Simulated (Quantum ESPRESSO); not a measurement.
# Fe7Ni: parallel moments in the primitive cell

Aim: the moments that Fe7Ni holds when they start parallel.

Method: PBE; plane waves with GBRV 1.5 PBE potentials, no spin-orbit coupling, in Quantum ESPRESSO 7.5.

## (1) The starting structure

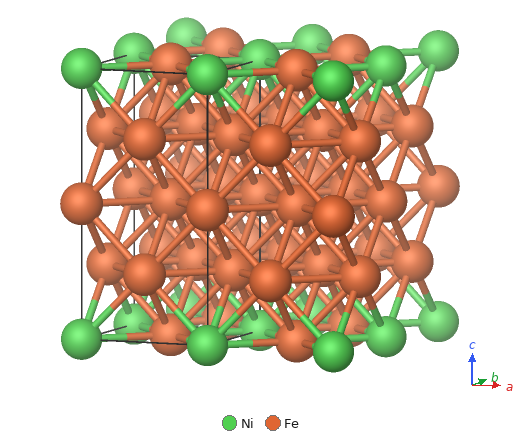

The cell as given, slightly off an axis (nickel green, iron orange). 2×2×1 cells are drawn. Some periodic images of atoms are drawn too.

The cell was typed by rule, not taken from a database of measured structures.

## (2) Run 1, typed as ferro ++++++++

The signs are those of the starting moments on the seeded atoms, the atoms that are given a moment.

File pw.in:

```
&CONTROL
  calculation = 'scf'
  prefix = 'pwscf'
  outdir = './tmp'
  pseudo_dir = './pseudo'
  disk_io = 'nowf'
/
&SYSTEM
  ibrav = 0
  celldm(1) = 8
  nat = 8
  ntyp = 2
  ecutwfc = 40
  ecutrho = 280
  nbnd = 89
  occupations = 'smearing'
  smearing = 'fd'
  degauss = 0.00367493
  nspin = 2
  starting_magnetization(1) = 0.0389
  starting_magnetization(2) = 0.1562
/
&ELECTRONS
  conv_thr = 1.6d-08
  electron_maxstep = 150
  mixing_beta = 0.3
/
ATOMIC_SPECIES
Ni     58.6934 ni_pbe_v1.4.uspp.F.UPF
Fe     55.8450 fe_pbe_v1.5.uspp.F.UPF
CELL_PARAMETERS alat
   0.8481327063086    0.0000000000000    0.0000000000000
   0.0000000000000    0.8481327063086    0.0000000000000
   0.0000000000000    0.0000000000000    1.6962654126172
ATOMIC_POSITIONS crystal
Ni      0.0000000000    0.0000000000    0.0000000000
Fe      0.5000000000    0.5000000000    0.0000000000
Fe      0.5000000000    0.0000000000    0.2500000000
Fe      0.0000000000    0.5000000000    0.2500000000
Fe      0.0000000000    0.0000000000    0.5000000000
Fe      0.5000000000    0.5000000000    0.5000000000
Fe      0.5000000000    0.0000000000    0.7500000000
Fe      0.0000000000    0.5000000000    0.7500000000
K_POINTS automatic
9 9 5 0 0 0
```

Started as:

```bash
OMP_NUM_THREADS=1 mpirun -n 4 pw.x -nk 4 -in pw.in > pw.out
```

The log of the run:

```text
Program PWSCF v.7.5 starts

     Message from routine setup:
     using ibrav=0 with symmetry is DISCOURAGED, use correct ibrav instead

     K-points division:     npool     =       4
     Subspace diagonalization in iterative solution of the eigenvalue problem:

     G-vector sticks info
     --------------------
     sticks:   dense  smooth     PW     G-vecs:    dense   smooth      PW
     Sum        1033     593    177                49609    21455    3541

     Using Slab Decomposition

     bravais-lattice index     =            0
     lattice parameter (alat)  =       8.0000  a.u.
     unit-cell volume          =     624.7286 (a.u.)^3
     number of atoms/cell      =            8
     number of atomic types    =            2
     number of electrons       =       130.00
     number of Kohn-Sham states=           89
     kinetic-energy cutoff     =      40.0000  Ry
     charge density cutoff     =     280.0000  Ry
     scf convergence threshold =      1.6E-08
     mixing beta               =       0.3000
     number of iterations used =            8  plain     mixing
     Exchange-correlation=  SLA  PW   PBX  PBC
                           (   1   4   3   4   0   0   0)

     celldm(1)=   8.000000  celldm(2)=   0.000000  celldm(3)=   0.000000
     celldm(4)=   0.000000  celldm(5)=   0.000000  celldm(6)=   0.000000

     crystal axes: (cart. coord. in units of alat)
               a(1) = (   0.848133   0.000000   0.000000 )
               a(2) = (   0.000000   0.848133   0.000000 )
               a(3) = (   0.000000   0.000000   1.696265 )

     reciprocal axes: (cart. coord. in units 2 pi/alat)
               b(1) = (  1.179061  0.000000  0.000000 )
               b(2) = (  0.000000  1.179061  0.000000 )
               b(3) = (  0.000000  0.000000  0.589530 )

     PseudoPot. # 1 for Ni read from file:
     ni_pbe_v1.4.uspp.F.UPF
     Pseudo is Ultrasoft + core correction, Zval = 18.0
     Generated by new atomic code, or converted to UPF format
     Using radial grid of  865 points,  6 beta functions with:
                l(1) =   0
                l(2) =   0
                l(3) =   1
                l(4) =   1
                l(5) =   2
                l(6) =   2
     Q(r) pseudized with 10 coefficients,  rinner =    0.980   0.980   0.980
                                                       0.980   0.980

     PseudoPot. # 2 for Fe read from file:
     fe_pbe_v1.5.uspp.F.UPF
     Pseudo is Ultrasoft + core correction, Zval = 16.0
     Generated by new atomic code, or converted to UPF format
     Using radial grid of  861 points,  6 beta functions with:
                l(1) =   0
                l(2) =   0
                l(3) =   1
                l(4) =   1
                l(5) =   2
                l(6) =   2
     Q(r) pseudized with  8 coefficients,  rinner =    1.000   1.000   1.000
                                                       1.000   1.000

     atomic species   valence    mass     pseudopotential
     Ni               18.00    58.69340     Ni( 1.00)
     Fe               16.00    55.84500     Fe( 1.00)

     Starting magnetic structure
     atomic species   magnetization
     Ni              0.039
     Fe              0.156

     16 Sym. Ops., with inversion, found

   Cartesian axes

     site n.     atom                  positions (alat units)
         1        Ni     tau(   1) = (   0.0000000   0.0000000   0.0000000  )
         2        Fe     tau(   2) = (   0.4240664   0.4240664   0.0000000  )
         3        Fe     tau(   3) = (   0.4240664   0.0000000   0.4240664  )
         4        Fe     tau(   4) = (   0.0000000   0.4240664   0.4240664  )
         5        Fe     tau(   5) = (   0.0000000   0.0000000   0.8481327  )
         6        Fe     tau(   6) = (   0.4240664   0.4240664   0.8481327  )
         7        Fe     tau(   7) = (   0.4240664   0.0000000   1.2721991  )
         8        Fe     tau(   8) = (   0.0000000   0.4240664   1.2721991  )

     number of k points=    45  Fermi-Dirac smearing, width (Ry)=  0.0037
                       cart. coord. in units 2pi/alat
        k(    1) = (   0.0000000   0.0000000   0.0000000), wk =   0.0024691
        k(    2) = (   0.0000000   0.0000000   0.1179061), wk =   0.0049383
        k(    3) = (   0.0000000   0.0000000   0.2358122), wk =   0.0049383
        k(    4) = (   0.0000000   0.1310068   0.0000000), wk =   0.0098765
        k(    5) = (   0.0000000   0.1310068   0.1179061), wk =   0.0197531
        [... 40 further k-points ...]

     Dense  grid:    49609 G-vectors     FFT dimensions: (  40,  40,  75)

     Smooth grid:    21455 G-vectors     FFT dimensions: (  27,  27,  60)

     Check: negative core charge=   -0.000060
     Generating pointlists ...
     new r_m :   0.2474 (alat units)  1.9791 (a.u.) for type    1
     new r_m :   0.2474 (alat units)  1.9791 (a.u.) for type    2

     Initial potential from superposition of free atoms

     starting charge     121.0000, renormalised to     130.0000
     Starting wfcs are  104 randomized atomic wfcs

     Self-consistent Calculation

     iteration #  1     ecut=    40.00 Ry     beta= 0.30
     Davidson diagonalization with overlap
     ethr =  1.00E-02,  avg # of iterations =  2.5

     total energy              =   -2076.48344391 Ry
     estimated scf accuracy    <      63.46010345 Ry

     total magnetization       =     6.41 Bohr mag/cell
     absolute magnetization    =     6.86 Bohr mag/cell

     iteration #  2     ecut=    40.00 Ry     beta= 0.30
     Davidson diagonalization with overlap
     ethr =  1.00E-02,  avg # of iterations =  3.4

     total energy              =   -2087.39793247 Ry
     estimated scf accuracy    <     111.11449872 Ry

     total magnetization       =     8.02 Bohr mag/cell
     absolute magnetization    =     8.26 Bohr mag/cell

     iteration #  3     ecut=    40.00 Ry     beta= 0.30
     Davidson diagonalization with overlap
     ethr =  1.00E-02,  avg # of iterations =  3.2

     total energy              =   -2088.77358901 Ry
     estimated scf accuracy    <     123.35103403 Ry

     total magnetization       =     3.90 Bohr mag/cell
     absolute magnetization    =     4.30 Bohr mag/cell

     [... further iterations left out ...]

     iteration # 53     ecut=    40.00 Ry     beta= 0.30
     Davidson diagonalization with overlap
     ethr =  1.16E-09,  avg # of iterations =  1.3

     total energy              =   -2095.62691298 Ry
     estimated scf accuracy    <       0.00000006 Ry

     total magnetization       =    15.00 Bohr mag/cell
     absolute magnetization    =    16.14 Bohr mag/cell

     iteration # 54     ecut=    40.00 Ry     beta= 0.30
     Davidson diagonalization with overlap
     ethr =  4.44E-11,  avg # of iterations =  2.0

     total energy              =   -2095.62691297 Ry
     estimated scf accuracy    <       0.00000004 Ry

     total magnetization       =    15.00 Bohr mag/cell
     absolute magnetization    =    16.14 Bohr mag/cell

     iteration # 55     ecut=    40.00 Ry     beta= 0.30
     Davidson diagonalization with overlap
     ethr =  3.15E-11,  avg # of iterations =  2.0

     total energy              =   -2095.62691300 Ry
     estimated scf accuracy    <       0.00000033 Ry

     total magnetization       =    15.01 Bohr mag/cell
     absolute magnetization    =    16.14 Bohr mag/cell

     iteration # 56     ecut=    40.00 Ry     beta= 0.30
     Davidson diagonalization with overlap
     ethr =  3.15E-11,  avg # of iterations =  1.1

     Magnetic moment per site  (integrated on atomic sphere of radius R)
     atom   1 (R=0.247)  charge= 16.8421  magn=  0.7240
     atom   2 (R=0.247)  charge= 14.5384  magn=  2.5623
     atom   3 (R=0.247)  charge= 14.5531  magn=  2.3724
     atom   4 (R=0.247)  charge= 14.5531  magn=  2.3724
     atom   5 (R=0.247)  charge= 14.6034  magn=  0.2636
     atom   6 (R=0.247)  charge= 14.5642  magn=  2.2930
     atom   7 (R=0.247)  charge= 14.5531  magn=  2.3724
     atom   8 (R=0.247)  charge= 14.5531  magn=  2.3724

     End of self-consistent calculation

     [... lines left out ...]
     the Fermi energy is    17.7400 ev

!    total energy              =   -2095.62691301 Ry
     estimated scf accuracy    <       0.00000001 Ry
     smearing contrib. (-TS)   =      -0.00754969 Ry
     internal energy E=F+TS    =   -2095.61936332 Ry

     The total energy is F=E-TS. E is the sum of the following terms:
     one-electron contribution =   -1008.18743822 Ry
     hartree contribution      =     580.69786633 Ry
     xc contribution           =    -239.92580935 Ry
     ewald contribution        =   -1428.20398207 Ry

     total magnetization       =    15.01 Bohr mag/cell
     absolute magnetization    =    16.14 Bohr mag/cell

     convergence has been achieved in  56 iterations

=------------------------------------------------------------------------------=
   JOB DONE.
=------------------------------------------------------------------------------=
```

Wall time 3.7 min (4 MPI ranks of AMD EPYC 9B45 (Zen 5), shared host); peak memory 0.83 GiB; 15 min of CPU time.

Spin moment in the atom's sphere by atom:

| atom | spin moment in the atom's sphere (μB) |
| --- | --- |
| Ni1 | 0.72 |
| Fe2 | 2.56 |
| Fe3 | 2.37 |
| Fe4 | 2.37 |
| Fe5 | 0.26 |
| Fe6 | 2.29 |
| Fe7 | 2.37 |
| Fe8 | 2.37 |

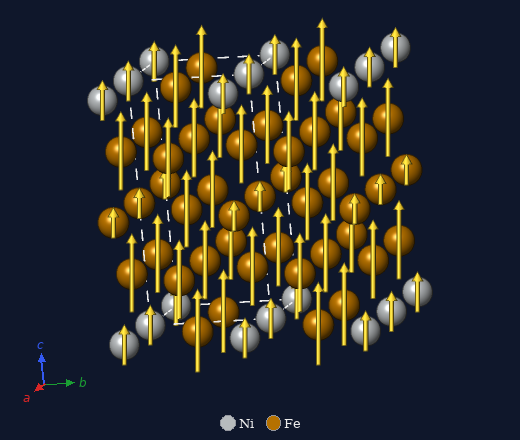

Spin moment in the atom's sphere as arrows, the longest 2.56 μB. Up and down stand for the sign. Arrows give size and sign along the axis of quantisation, drawn up and down the page. Each arrow also spans its atom, so small moments look longer than they are. 2×2×1 cells are drawn. Some periodic images of atoms are drawn too.

Read from the output:

```yaml
smearing_term_ts: 0.1027 eV
magnetization: 15.01 μB
absolute_magnetization: 16.14 μB
final_state: ferromagnetic
```

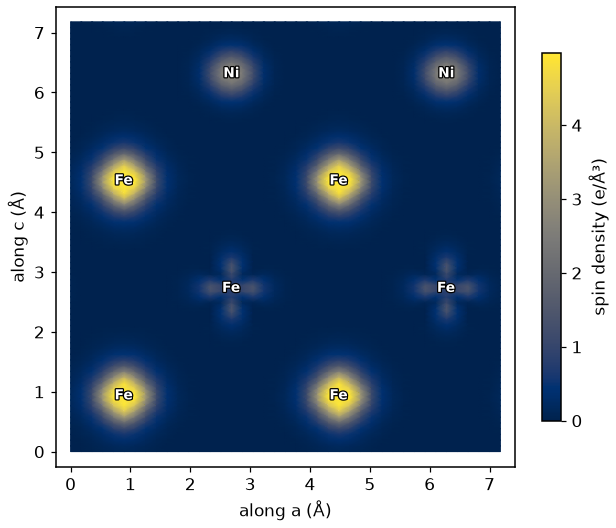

Spin density in the ac plane at fractional y = 0.000, with atoms of Ni and Fe within 0.2 Å of it. The map starts off the cell's origin, so that atoms lie inside it.

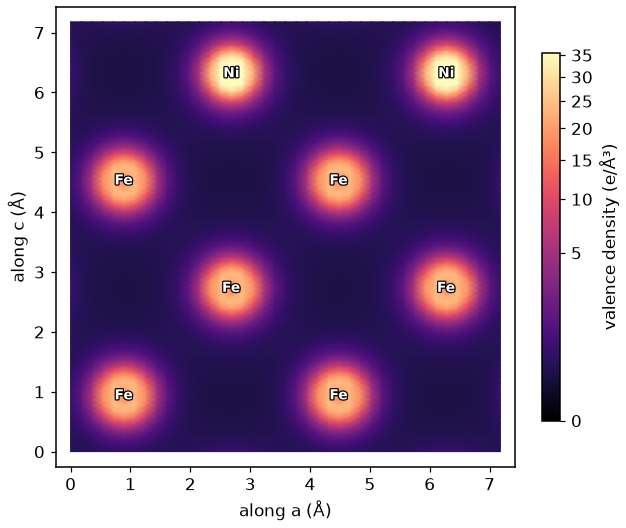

Valence density in the ac plane at fractional y = 0.000, with atoms of Ni and Fe within 0.2 Å of it. It is the smooth field of the valence electrons, not physical close to the nuclei. The map starts off the cell's origin, so that atoms lie inside it. The colour scale is stretched toward low values.

## (3) Run 2 (no spin polarisation)

Edit pw.in of step 2 so:

```diff
@@ -14,3 +14,3 @@
   ecutrho = 280
-  nbnd = 89
+  nbnd = 80
   occupations = 'smearing'
@@ -18,5 +18,2 @@
   degauss = 0.00367493
-  nspin = 2
-  starting_magnetization(1) = 0.0389
-  starting_magnetization(2) = 0.1562
 /
```

The log of the run:

```text
[banner, memory and clock lines left out]
Program PWSCF v.7.5 starts

     Message from routine setup:
     using ibrav=0 with symmetry is DISCOURAGED, use correct ibrav instead

     bravais-lattice index     =            0
     lattice parameter (alat)  =       8.0000  a.u.
     unit-cell volume          =     624.7286 (a.u.)^3
     number of atoms/cell      =            8
     number of atomic types    =            2
     number of electrons       =       130.00
     number of Kohn-Sham states=           80
     kinetic-energy cutoff     =      40.0000  Ry
     charge density cutoff     =     280.0000  Ry
     scf convergence threshold =      1.6E-08
     mixing beta               =       0.3000
     number of iterations used =            8  plain     mixing
     Exchange-correlation=  SLA  PW   PBX  PBC
                           (   1   4   3   4   0   0   0)

     celldm(1)=   8.000000  celldm(2)=   0.000000  celldm(3)=   0.000000
     celldm(4)=   0.000000  celldm(5)=   0.000000  celldm(6)=   0.000000

     crystal axes: (cart. coord. in units of alat)
               a(1) = (   0.848133   0.000000   0.000000 )
               a(2) = (   0.000000   0.848133   0.000000 )
               a(3) = (   0.000000   0.000000   1.696265 )

     reciprocal axes: (cart. coord. in units 2 pi/alat)
               b(1) = (  1.179061  0.000000  0.000000 )
               b(2) = (  0.000000  1.179061  0.000000 )
               b(3) = (  0.000000  0.000000  0.589530 )

     PseudoPot. # 1 for Ni read from file:
     ni_pbe_v1.4.uspp.F.UPF
     Pseudo is Ultrasoft + core correction, Zval = 18.0

     PseudoPot. # 2 for Fe read from file:
     fe_pbe_v1.5.uspp.F.UPF
     Pseudo is Ultrasoft + core correction, Zval = 16.0

     atomic species   valence    mass     pseudopotential
     Ni               18.00    58.69340     Ni( 1.00)
     Fe               16.00    55.84500     Fe( 1.00)

     16 Sym. Ops., with inversion, found

   Cartesian axes

     site n.     atom                  positions (alat units)
         1        Ni     tau(   1) = (   0.0000000   0.0000000   0.0000000  )
         2        Fe     tau(   2) = (   0.4240664   0.4240664   0.0000000  )
         3        Fe     tau(   3) = (   0.4240664   0.0000000   0.4240664  )
         4        Fe     tau(   4) = (   0.0000000   0.4240664   0.4240664  )
         5        Fe     tau(   5) = (   0.0000000   0.0000000   0.8481327  )
         6        Fe     tau(   6) = (   0.4240664   0.4240664   0.8481327  )
         7        Fe     tau(   7) = (   0.4240664   0.0000000   1.2721991  )
         8        Fe     tau(   8) = (   0.0000000   0.4240664   1.2721991  )

     number of k points=    45  Fermi-Dirac smearing, width (Ry)=  0.0037
                       cart. coord. in units 2pi/alat
        k(    1) = (   0.0000000   0.0000000   0.0000000), wk =   0.0049383
        k(    2) = (   0.0000000   0.0000000   0.1179061), wk =   0.0098765
        k(    3) = (   0.0000000   0.0000000   0.2358122), wk =   0.0098765
        k(    4) = (   0.0000000   0.1310068   0.0000000), wk =   0.0197531
        k(    5) = (   0.0000000   0.1310068   0.1179061), wk =   0.0395062
        [... 40 further k-points ...]

     Dense  grid:    49609 G-vectors     FFT dimensions: (  40,  40,  75)

     Smooth grid:    21455 G-vectors     FFT dimensions: (  27,  27,  60)

     Check: negative core charge=   -0.000060

     Initial potential from superposition of free atoms

     starting charge     121.0000, renormalised to     130.0000
     Starting wfcs are  104 randomized atomic wfcs

     Self-consistent Calculation

     iteration #  1     ecut=    40.00 Ry     beta= 0.30
     Davidson diagonalization with overlap
     ethr =  1.00E-02,  avg # of iterations =  2.5

     total energy              =   -2074.63280262 Ry
     estimated scf accuracy    <      67.19456918 Ry

     iteration #  2     ecut=    40.00 Ry     beta= 0.30
     Davidson diagonalization with overlap
     ethr =  1.00E-02,  avg # of iterations =  4.2

     total energy              =   -2087.70044530 Ry
     estimated scf accuracy    <     123.31306698 Ry

     [... further iterations left out ...]

     iteration # 25     ecut=    40.00 Ry     beta= 0.30
     Davidson diagonalization with overlap
     ethr =  2.58E-09,  avg # of iterations =  1.0

     total energy              =   -2095.52940436 Ry
     estimated scf accuracy    <       0.00000011 Ry

     iteration # 26     ecut=    40.00 Ry     beta= 0.30
     Davidson diagonalization with overlap
     ethr =  8.12E-11,  avg # of iterations =  1.1

     End of self-consistent calculation

     [... lines left out ...]
     the Fermi energy is    17.5950 ev

!    total energy              =   -2095.52940435 Ry
     estimated scf accuracy    <       0.00000001 Ry
     smearing contrib. (-TS)   =      -0.01020962 Ry
     internal energy E=F+TS    =   -2095.51919473 Ry

     The total energy is F=E-TS. E is the sum of the following terms:
     one-electron contribution =   -1007.00415923 Ry
     hartree contribution      =     578.53614657 Ry
     xc contribution           =    -238.84720000 Ry
     ewald contribution        =   -1428.20398207 Ry

     convergence has been achieved in  26 iterations
```

The job ended after 50 s (4 MPI ranks; peak memory 0.62 GiB; 3.3 min of CPU time).

Numbers from this step:

```yaml
smearing_term_ts: 0.1389 eV
final_state: non-magnetic (no spin polarisation)
```

## (4) Ranking

An order is kept where moments of 0.15 μB or more survive with the typed signs; meshes match where a doubled cell samples the same k points as the first cell.

Orders:

| start | final state | typed order kept | energy over the lowest (meV a seeded atom) | largest site moment (μB) | net moment (μB a cell of the first run) | mesh matched | CPU time (s) |
| --- | --- | --- | --- | --- | --- | --- | --- |
| ferro ++++++++ | ferromagnetic | yes | 0 | 2.562 | 15.01 | yes | 896.5 |
| no spin polarisation | non-magnetic | - | 165.8 | 0 | 0 | yes | 199.2 |

## (5) Outcome

| Item | Value |
| --- | --- |
| state found | ferromagnetic (from ferro ++++++++) |
| largest site moment | 2.56 μB |
| state without moments | 166 meV a seeded atom higher |

**Reading.** No opposed start was run, so this says nothing of the order that the crystal takes. The cell was built by rule and the atoms were not relaxed, which can move these energies.

[Logs and program files are shortened in this print: banners, set-up blocks, solver, clock and traceback lines can be left out without a mark of their own.]

[Logs are printed without paths, hosts, clocks, repeated set-up lines and the standing remarks that a program may print on its own settings, such as how far it seeks lower states.]

[Hosts, paths, dates, database ids (printed as entryN), source tags and the programs' standing remarks are cut or masked in the printed files.]

[Where a cell is said to come from a database of computed structures, the database is the Materials Project.]
